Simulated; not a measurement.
## Cu(111) / 1 layer Ru(0001) / Cu(111): resistance against film thickness

How does the resistance across the layers grow with the film in Cu(111) / 1 layer Ru(0001) / Cu(111)?

Method: plane-wave DFT, PBE, PAW files; ballistic transport by layer matching (Landauer), zero bias; PAW set soft_1, in the first sound run; inputs show where later runs differ.

### 1. Set-up

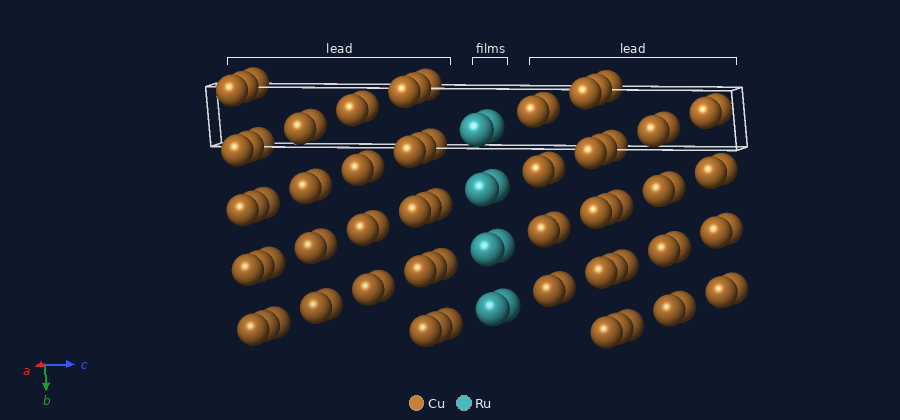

The starting structure, seen from the side, with the c axis across the page (copper orange, ruthenium teal). 2×4×1 cells are drawn. Some periodic images of atoms are drawn too.

The cell holds 9 atoms: 8 Cu and 1 Ru. Its edges and angles: a = 2.556 Å, b = 2.556 Å, c = 19.096 Å, α = 90.0°, β = 90.0°, γ = 120.0°. It derives from Cu and Ru. Regions: lead, 8 atoms (8 Cu); films, 1 atom (1 Ru). The structure is stacked along c, and the current runs across the ab planes.

### 2. With 1 layer

The film is laid into the lead at the lead's in-plane lattice, and the cell closes on the lead's own image. The mesh across the current, 32×32, is finer than the density's, because channels open and close sharply across the zone. Energies from -1 to 1 eV in steps of 0.036 eV cover the slope of the Fermi function at 300 K, so the program can form a conductance.

File input.yaml:

```yaml
crystal:
  lattice:
    - [2.5561627297, 0.0, 0.0]
    - [-1.2780813649, 2.2137018601, 0.0]
    - [0.0, 0.0, 19.0957334687]
  atoms:
    - { symbol: Cu, position: [0.0, 0.0, 0.0546482839] }
    - { symbol: Cu, position: [0.3333333333, 0.6666666667, 0.1639448518] }
    - { symbol: Cu, position: [0.6666666667, 0.3333333333, 0.2732414197] }
    - { symbol: Cu, position: [0.0, 0.0, 0.3825379875] }
    - { symbol: Ru, position: [0.3333333333, 0.6666666667, 0.5] }
    - { symbol: Cu, position: [0.6666666667, 0.3333333333, 0.6174620125] }
    - { symbol: Cu, position: [0.0, 0.0, 0.7267585803] }
    - { symbol: Cu, position: [0.3333333333, 0.6666666667, 0.8360551482] }
    - { symbol: Cu, position: [0.6666666667, 0.3333333333, 0.9453517161] }
kpoints:
  mp_grid: { grid: [17, 17, 2] }
hamiltonian:
  xc: pbe
  pseudopotentials: { kind: paw, paw: { folder: soft_1 } }
scf:
  occupations: { method: fermi_dirac, width: 0.1 }
output:
  transmission: { leads: [[0, 1]], kmesh: [32, 32], e_range: [-1.0, 1.0], de: 0.036 }
  write_potential: true
  write_density: true
  volumetric_format: npy
  elf: true
```

Command:

```bash
> dft run input.yaml --threads 4 --pin off --max-ram 15360MiB --backend cpu --events-out ev --progress --plain --runs-dir out
```

Numbers of over 12 decimals in the logs are rounded to 6 here.

Log:

```text
Engine: dft, aarch64-unknown-linux-gnu
Pseudopotentials: kind: paw
Pseudopotential: Cu, paw, valence charge 19, recommended cutoff 420 eV (normal), soft_1/Cu.paw
Pseudopotential: Ru, paw, valence charge 16, recommended cutoff 420 eV (normal), soft_1/Ru.paw
Functional definition: PBE
  parameter kappa = 0.804
  parameter beta = 0.066725
  exchange = pbe_x(kappa = kappa, mu = beta*pi^2/3)
  correlation = pbe_c(beta = beta)
Crystal: 9 atoms, lattice volume = 108.055 Å³
Basis set: ecut = 420 eV, 2169 PW (Γ)
Bands: 101, of which v1, the nominal top of the filled ones, is band 84 counted from 1 (83 counted from 0)
Symmetry: 12 space group operations
Space group: P-3m1 (ITA 164), of the structure as read, at distance tolerance 4.8e-5 Å
k-points: 66 of 578
Non-local potential: Cu, projectors of the file, l = 0: 3, l = 1: 2, l = 2: 3, l = 3: 1
Non-local potential: Ru, projectors of the file, l = 0: 3, l = 1: 2, l = 2: 2, l = 3: 1
PAW form: soft (Blöchl's): semilocal exchange-correlation on the pseudo side does not see the compensation charge
PAW one-centre angular grid: Cu, 590 points (default); XC on 64 Gauss nodes
PAW one-centre angular grid: Ru, 590 points (default); XC on 64 Gauss nodes
Initial density: superposition of atomic densities (chi_scale 0.1, normalization cell, long waves of neutral atoms (reshape's long-wave potential 4.42 eV rms, cloud 2.78 Å wide))
Initial wavefunctions: pseudopotential atomic-orbital guess
Functional: x = pbe(κ = 0.804, μ = 0.219515), c = pbe(β = 0.066725)
SCF iter   1: F=—  HF=-58887.394384 eV  |F-HF|=—  |Δ(HF+E_count)|=         —  Δρ=2.26e-1  dr2=5.85e1  ethr=3.10e-3  ⟨swp⟩=4.5  Hψ=20078  notcnv=0  defer=129
preconditioner: auto → Kerker (q_TF=auto, 2.937 Å⁻¹)  [metal: Δε(μ)=0.004 eV  Ē_g=9.167 eV  σ=0.100 eV  W_gap=0.01  n_scr=46 (ndim 8)  ℏωp=35.0 eV  f_vac=0.000  D(μ)=4.55/eV (n_scr^D=16)]
SCF iter   2: F=—  HF=-58881.131773 eV  |F-HF|=—  |Δ(HF+E_count)|=    6.26e0  Δρ=7.00e-2  dr2=1.47e1  ethr=3.10e-3  ⟨swp⟩=2.5  Hψ=13239  notcnv=0  defer=426
SCF iter   3: F=—  HF=-58879.869707 eV  |F-HF|=—  |Δ(HF+E_count)|=    1.26e0  Δρ=4.68e-2  dr2=2.29e0  ethr=3.10e-3  ⟨swp⟩=2.0  Hψ=8695  notcnv=0  defer=434
SCF iter   4: F=—  HF=-58879.546403 eV  |F-HF|=—  |Δ(HF+E_count)|=   3.23e-1  Δρ=1.14e-2  dr2=6.50e-1  ethr=1.36e-3  ⟨swp⟩=2.0  Hψ=9178  notcnv=0  defer=443
SCF iter   5: F=—  HF=-58879.601810 eV  |F-HF|=—  |Δ(HF+E_count)|=   5.54e-2  Δρ=6.45e-3  dr2=9.44e-2  ethr=3.87e-4  ⟨swp⟩=2.2  Hψ=8614  notcnv=0  defer=453
SCF iter   6: F=—  HF=-58879.601138 eV  |F-HF|=—  |Δ(HF+E_count)|=   6.72e-4  Δρ=7.37e-3  dr2=1.27e-1  ethr=5.62e-5  ⟨swp⟩=2.0  Hψ=11251  notcnv=0  defer=453
SCF iter   7: F=—  HF=-58879.591936 eV  |F-HF|=—  |Δ(HF+E_count)|=   9.20e-3  Δρ=2.12e-3  dr2=3.13e-2  ethr=5.62e-5  ⟨swp⟩=1.0  Hψ=6316  notcnv=0  defer=453
SCF iter   8: F=—  HF=-58879.591626 eV  |F-HF|=—  |Δ(HF+E_count)|=   3.10e-4  Δρ=1.20e-3  dr2=5.17e-3  ethr=1.86e-5  ⟨swp⟩=1.0  Hψ=6600  notcnv=0  defer=451
SCF iter   9: F=—  HF=-58879.591425 eV  |F-HF|=—  |Δ(HF+E_count)|=   2.01e-4  Δρ=6.12e-4  dr2=3.18e-3  ethr=3.08e-6  ⟨swp⟩=1.2  Hψ=6256  notcnv=0  defer=451
SCF iter  10: F=—  HF=-58879.591365 eV  |F-HF|=—  |Δ(HF+E_count)|=   5.92e-5  Δρ=8.33e-5  dr2=2.51e-5  ethr=1.90e-6  ⟨swp⟩=1.0  Hψ=6198  notcnv=0  defer=451
SCF iter  11: F=—  HF=-58879.591363 eV  |F-HF|=—  |Δ(HF+E_count)|=   2.77e-6  Δρ=7.43e-5  dr2=7.28e-6  ethr=1.49e-8  ⟨swp⟩=2.0  Hψ=8775  notcnv=0  defer=453
SCF iter  12: F=—  HF=-58879.591362 eV  |F-HF|=—  |Δ(HF+E_count)|=   7.64e-7  Δρ=1.93e-5  dr2=9.88e-7  ethr=4.33e-9  ⟨swp⟩=2.0  Hψ=8628  notcnv=0  defer=453
SCF iter  13: F=-58879.591362 eV  HF=-58879.591362 eV  |F-HF|=5.39e-8  |Δ(HF+E_count)|=   4.38e-8  Δρ=5.74e-6  dr2=5.54e-8  ethr=5.95e-11  ⟨swp⟩=7.9  Hψ=26091  notcnv=0
SCF 1 converged in 13 iterations: F = -58879.591362 eV  dr2 = 5.54e-8
  greatest PAW one-centre occupation: 1.000 electrons in one spin orbital (limit 2), on the Ru atom at site 4 (counted from 0), in its partial waves of l = 0
transmission: 331 of 3264 steps passed
transmission: 659 of 3264 steps passed
[...]
transmission: 3264 of 3264 steps passed
SCF converged after 13 iterations
Free energy (F): -58879.591362 eV
Harris-Foulkes:  -58879.591362 eV  (|F-HF|=5.39e-8)
Internal energy: -58879.448327 eV  (E = F + TS)
E sigma→0 (E₀):  -58879.519845 eV
Entropy (-TS):   -0.143034 eV (-15.893 meV/atom)
Fermi energy:    17.220125 eV
--- Per-component energies (eV) ---
  E_band       = -2959.402206
  E_kinetic    = 2555.066228
  E_local      = -38699.590026  (includes V_loc(G=0)·N_el)
  E_nonlocal   = 7529.913851
  E_hartree    = 16397.585666
  E_xc         = -722.468075
  E_vxc        = -928.395775  (∫ρ·V_xc dr)
  E_paw        = -18018.666428  (= ΣΔE_a)
  E_vpaw       = -6211.598245  (= ΣTr[D̂ρ^β])
  E_aug_tail   = 0.008597  (compensation charges beyond the density's cutoff)
  E_ewald      = -27921.298140
  E_smearing   = -0.143034  (= −TS)
  E_closure    = 0.000000  (closes the sum)
  Σ components = -58879.591362   (vs F -58879.591362, Δ=0.00e0)
--- Band table (eV; the first three rows and the last of 66) ---
  k-point 0: bands = [... 80 lower, 15.3379, 15.3379, 15.5317, 15.5317, 15.5599, 15.5599, 15.7158, 15.8083, ... 13 higher]
  k-point 1: bands = [... 80 lower, 15.2150, 15.4396, 15.4396, 15.4812, 15.4812, 15.5758, 15.5758, 16.2508, ... 13 higher]
  k-point 2: bands = [... 80 lower, 15.2805, 15.3636, 15.4140, 15.5079, 15.5342, 15.5788, 16.1119, 16.3440, ... 13 higher]
  k-point 65: bands = [... 80 lower, 17.1768, 19.9403, 19.9447, 20.0592, 20.3599, 20.5286, 21.0984, 21.2275, ... 13 higher]
--- Transmission ---
  basis      : 55 plane waves across, 32 finite elements along
  points     : 102, standing for a mesh of 32 x 32
  filling    : by the input's occupations and mesh, since the crystals that have channels conduct as metals do. If one of these is a semiconductor, that mesh has misplaced its level
  energies   : 56 from -1.000000 to 0.980000 eV about the Fermi level, 0.036000 eV apart; the leads are filled to 0.000000 eV, and channels, transmission and decay are at 0.008000 eV
  crystal 0  : Cu1, at the sites [0, 1], period 2.0871 Å, over 16.70 Å; its Hamiltonian steps by up to 7.5 meV
    offset         : up to 0.0000 Å between an atom of the period and one for which it stands
    filled         : 19.9 meV over the level at which it is neutral
    channels       : 7.880859e-1 a spin
    conductance    : 1.0813e15 S/m² at 300 K; may be off by some 0.0 % by where its bands' edges are placed, 2.9 % from the k-mesh, 0.1 % from the distance to neutral
    slowest decay  : 0.0488 /Å at (0.0938, 0.0000)
  junction   : crystal 0 to crystal 0, 0.70 to 17.71 Å
    transmission   : 5.856290e-1 a spin
    conductance    : 7.9401e14 S/m² at 300 K (8.1792e14 on every other point, 7.9426e14 on every other energy)
    error estimate : 0.0 % from the energy spacing and 0.0 % from band edges of the leads and from resonances (wavevectors taken as independent; lower de), 3.3 % from the k-mesh, 1.7 % from the steps of its leads' Hamiltonians or their offsets (lay more layers), 1.0 % from the distance to neutral
    resistance     : 3.3459e-4 Ω µm² beyond half of each lead's own
```

Run time: 75 s. Hardware: 4 threads of Arm Neoverse V1, shared host; peak memory 0.87 GiB.

This step gave:

```
free energy                                                                : -58879.5914 eV
energy at zero smearing                                                    : -58879.5198 eV
Fermi energy                                                               : 17.22 eV
cell area                                                                  : 5.659 Å²
step of the lead's potential                                               : 7.5 meV
ballistic conductance of the lead                                          : 1.08e15 S/m²
estimated errors of the lead's conductance                                 : 0, 2.9, 0.1 % (band edges, k-mesh, distance from neutral)
lead conductance per cell                                                  : 0.7897 G₀
conductance of the junction                                                : 7.94e14 S/m²
junction conductance per cell                                              : 0.5799 G₀
estimated errors of the junction's conductance                             : 0, 0, 3.3, 1.7, 1 % (energy step, band edges, k-mesh, leads' steps, distance from neutral)
area resistance that the stack adds (contact term taken off, spin by spin) : 0.3346 fΩ m²
```

Per spin. The transmission, zone mean by energy, zero at the Fermi level:

```csv
energy (eV),"transmission, zone mean"
-1.000,0.454
-0.892,0.481
-0.784,0.487
-0.712,0.491
-0.604,0.505
-0.496,0.521
-0.388,0.528
-0.316,0.519
-0.208,0.536
-0.100,0.547
0.008,0.586
0.116,0.597
0.188,0.631
0.296,0.623
0.404,0.631
0.512,0.642
0.548,0.662
0.584,0.647
0.692,0.622
0.764,0.643
0.800,0.643
0.908,0.637
```

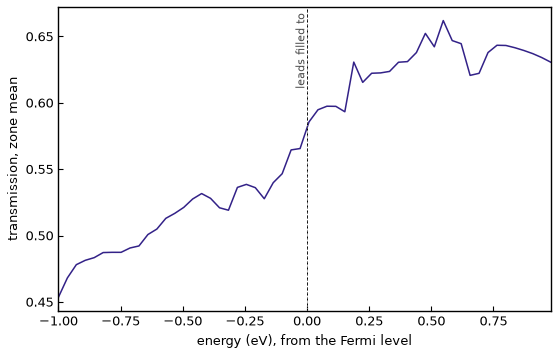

Transmission, zone mean against energy.

Per spin. The open channels, zone mean, lead by energy, zero at the Fermi level:

```csv
energy (eV),"open channels, zone mean, lead"
-1.000,0.647
-0.892,0.671
-0.784,0.688
-0.640,0.724
-0.532,0.735
-0.424,0.741
-0.316,0.782
-0.172,0.782
-0.064,0.794
0.008,0.788
0.044,0.788
0.152,0.835
0.296,0.823
0.404,0.823
0.512,0.817
0.620,0.829
0.764,0.847
0.872,0.847
0.980,0.841
```

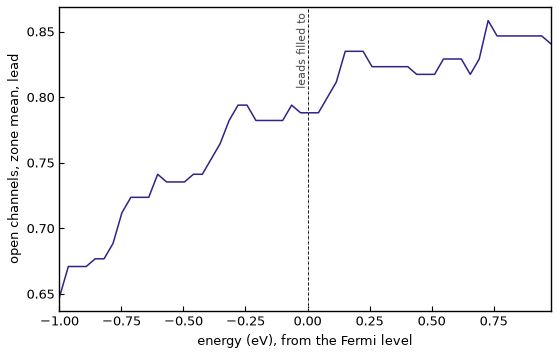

Open channels, zone mean, lead, plotted against energy.

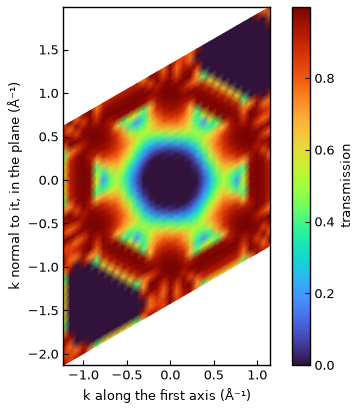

Transmission over k1 and k2. At 0.0080 eV from the Fermi level.

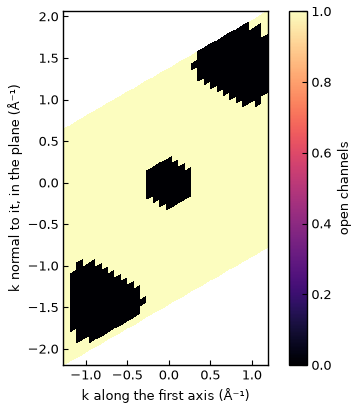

Open channels over k1 and k2. At 0.0080 eV from the Fermi level.

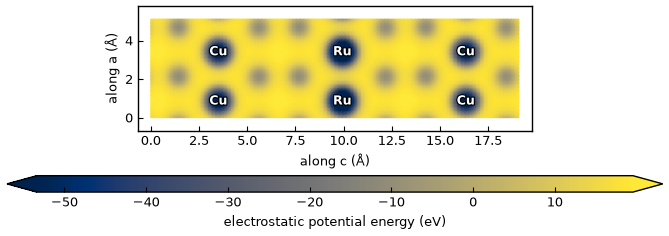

Electrostatic potential energy in the ca plane at fractional y = 0.667, with atoms of Cu and Ru within 0.2 Å of it. With pseudopotentials it is smooth inside the atoms' cores, unlike the true potential.

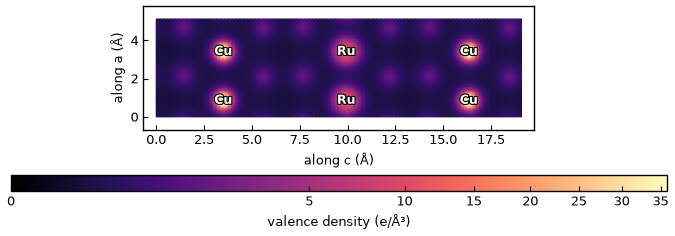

Valence density in the ca plane at fractional y = 0.667, with atoms of Cu and Ru within 0.2 Å of it. It is the smooth field of the valence electrons, not physical close to the nuclei. The colour scale is stretched toward low values.

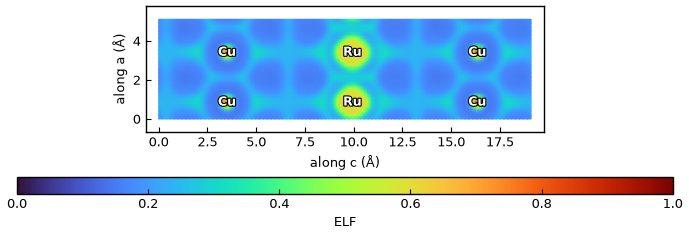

ELF in the ca plane at fractional y = 0.667, with atoms of Cu and Ru within 0.2 Å of it. It is the smooth field of the valence electrons, not physical close to the nuclei.

The lead's potential steps by 7.5 meV from period to period, small in itself. The program estimates the junction's conductance to 3.3 % from the k-mesh, 1 % from the leads' distance from neutral and 1.7 % from their steps.

By hand: 1/G − 1/G_lead = 1/0.7940 − 1/1.081 = 0.335 fΩ m² with G in 10¹⁵ S/m².

### 3. With 3 layers, film layers 3

The stack now holds 3 film layers; the k-mesh follows the cell, and the energies span -0.27 to 0.27 eV.

System of this step: Cu(111) / 3 layers Ru(0001) / Cu(111). The cell holds 11 atoms: 8 Cu and 3 Ru. Its edges and angles: a = 2.556 Å, b = 2.556 Å, c = 23.894 Å, α = 90.0°, β = 90.0°, γ = 120.0°. It derives from Cu and Ru. Regions: lead, 8 atoms (8 Cu); films, 3 atoms (3 Ru). The structure is stacked along c, and the current runs across the ab planes.

File input.yaml:

```yaml
crystal:
  lattice:
    - [2.5561627297, 0.0, 0.0]
    - [-1.2780813649, 2.2137018601, 0.0]
    - [0.0, 0.0, 23.8936303404]
  atoms:
    - { symbol: Cu, position: [0.0, 0.0, 0.0436747807] }
    - { symbol: Cu, position: [0.3333333333, 0.6666666667, 0.131024342] }
    - { symbol: Cu, position: [0.6666666667, 0.3333333333, 0.2183739034] }
    - { symbol: Cu, position: [0.0, 0.0, 0.3057234647] }
    - { symbol: Ru, position: [0.3333333333, 0.6666666667, 0.3995988302] }
    - { symbol: Ru, position: [0.6666666667, 0.3333333333, 0.5] }
    - { symbol: Ru, position: [0.3333333333, 0.6666666667, 0.6004011698] }
    - { symbol: Cu, position: [0.6666666667, 0.3333333333, 0.6942765353] }
    - { symbol: Cu, position: [0.0, 0.0, 0.7816260966] }
    - { symbol: Cu, position: [0.3333333333, 0.6666666667, 0.868975658] }
    - { symbol: Cu, position: [0.6666666667, 0.3333333333, 0.9563252193] }
kpoints:
  mp_grid: { grid: [17, 17, 2] }
hamiltonian:
  xc: pbe
  pseudopotentials: { kind: paw, paw: { folder: soft_1 } }
scf:
  occupations: { method: fermi_dirac, width: 0.1 }
output:
  transmission:
    leads: [[0, 1]]
    kmesh: [32, 32]
    e_range: [-0.27, 0.27]
    de: 0.036
  write_potential: true
  write_density: true
  volumetric_format: npy
```

Log:

```text
[...]
Crystal: 11 atoms, lattice volume = 135.204 Å³
Basis set: ecut = 420 eV, 2689 PW (Γ)
Bands: 120, of which v1, the nominal top of the filled ones, is band 100 counted from 1 (99 counted from 0)
Symmetry: 6 space group operations
[...]
k-points: 66 of 578 (time reversal used)
[...]
--- Transmission ---
  basis      : 55 plane waves across, 40 finite elements along
  points     : 102, standing for a mesh of 32 x 32
[...]
filled         : 19.5 meV over the level at which it is neutral
    channels       : 7.880859e-1 a spin
[...]
slowest decay  : 0.0531 /Å at (0.0938, 0.0000)
  junction   : crystal 0 to crystal 0, 0.70 to 22.50 Å
    transmission   : 5.661877e-1 a spin
[...]
resistance     : 3.6938e-4 Ω µm² beyond half of each lead's own
[key lines of the parts left out:]
SCF converged after 15 iterations
Free energy (F): -70636.265335 eV
Fermi energy:    18.457621 eV
```

The job ended after 77 s (4 threads; peak memory 1.1 GiB; 4.9 min of CPU time).

This step gave:

```
free energy                                                                : -70636.2653 eV
energy at zero smearing                                                    : -70636.1570 eV
Fermi energy                                                               : 18.46 eV
step of the lead's potential                                               : 6.3 meV
lead conductance per cell                                                  : 0.7896 G₀
conductance of the junction                                                : 7.73e14 S/m²
junction conductance per cell                                              : 0.5642 G₀
estimated errors of the junction's conductance                             : 0.2, 0, 3.6, 3.1, 0.4 % (energy step, band edges, k-mesh, leads' steps, distance from neutral)
area resistance that the stack adds (contact term taken off, spin by spin) : 0.3694 fΩ m²
```

Per spin. Transmission, zone mean against energy, zero at the Fermi level:

```csv
energy (eV),"transmission, zone mean"
-0.270,0.523
-0.234,0.518
-0.198,0.506
-0.162,0.519
-0.126,0.513
-0.090,0.530
-0.054,0.560
-0.018,0.572
0.018,0.566
0.054,0.567
0.090,0.548
0.126,0.555
0.162,0.534
0.198,0.543
0.234,0.551
0.270,0.542
```

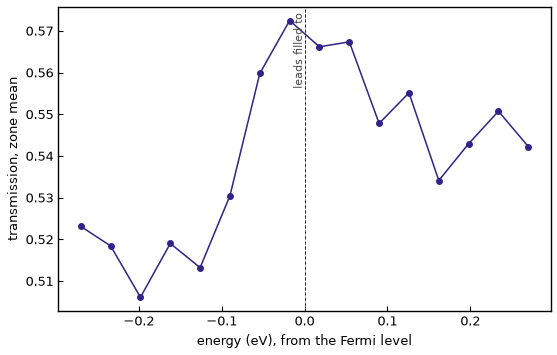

Transmission, zone mean, plotted against energy.

The conductance of the junction is 7.7e14 S/m², 2.7 % under the 7.9e14 S/m² of the last finished run, within the error estimates, leads' steps apart, of 3.3 and 3.6 %.

[end of part 1 of 2]

[Logs are printed without paths, hosts, clocks, repeated set-up lines and the standing remarks that a program may print on its own settings, such as how far it seeks lower states.]

[Hosts, paths, dates, database ids (printed as entryN), source tags and the programs' standing remarks are cut or masked in the printed files.]
